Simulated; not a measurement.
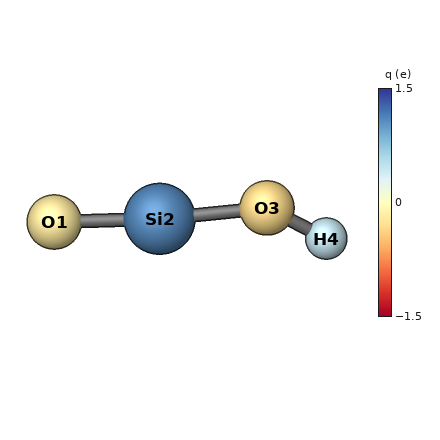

Atoms are coloured by their Mulliken charges. Charge +1, singlet. The geometry was computed by an optimisation with PBE0-D4/def2-TZVP. No frequency run is at hand to confirm it as a minimum. Method: RKS PBE0-D4/def2-TZVP.

Give the Mulliken charges atom by atom.

```json
{"atom": "O1", "value (e)": "−0.20"}
{"atom": "Si2", "value (e)": "1.07"}
{"atom": "O3", "value (e)": "−0.31"}
{"atom": "H4", "value (e)": "0.44"}
```

Mulliken values depend strongly on the basis set and can even reverse the polarity of a bond.

The PBE0-D4/def2-TZVP run behind this (4 atoms in its input) took 9 s of wall time on 2 threads of Arm Neoverse V2. The host was shared with other jobs. The program was a development build.
